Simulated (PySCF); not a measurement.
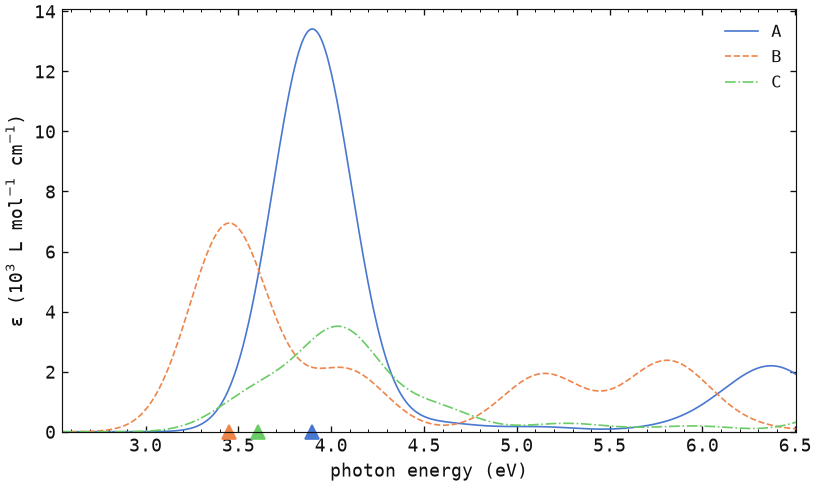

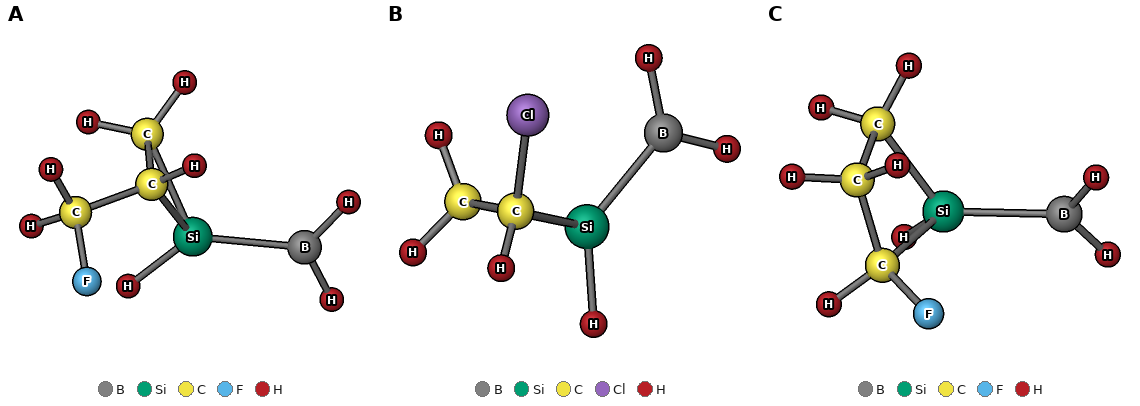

Related molecules: A is C₃H₈BFSi, SMILES B[Si@@H]1C[C@H]1CF; B is C₂H₆BClSi, SMILES B[Si@@H]1C[C@@H]1Cl; C is C₃H₈BFSi, SMILES B[Si@@H]1CC[C@@H]1F. Vertical TDDFT absorption, B3LYP/def2-SVPD in PySCF 2.14.0, at a GFN2-xTB geometry (no frequency check); Gaussians of 1/e half-width 0.30 eV, triangles mark S1, and the range ends where the computed states of one molecule run out.

Question: How does the lowest singlet move?

Answer: A: 3.90 eV (f = 0.248, mainly HOMO → LUMO (97 %)); B: 3.45 eV (f = 0.128, mainly HOMO → LUMO (93 %)); C: 3.61 eV (f = 0.024, mainly HOMO → LUMO (80 %)). From A to B it shifts 0.45 eV to the red. From A to C it shifts 0.29 eV to the red, but one of these states is bright and the other nearly dark, so it isn't one band that moves.

Question: And the brightest state of each within the range drawn?

Answer: A: S1 at 3.90 eV, f = 0.25; B: S1 at 3.45 eV, f = 0.13; C: S2 at 4.05 eV, f = 0.06.

Limits of at least one run: core orbitals are frozen in the response; one conformer of a flexible molecule; the tight-binding geometry is rougher than a DFT one and adds to the error.

Time and hardware: 3 timed runs behind this (TDDFT B3LYP/def2-SVPD; inputs of 11 to 14 atoms) took 15 to 30 s of wall time each, on one thread of Arm Neoverse V2. The hosts were shared with other jobs, which can slow a run.
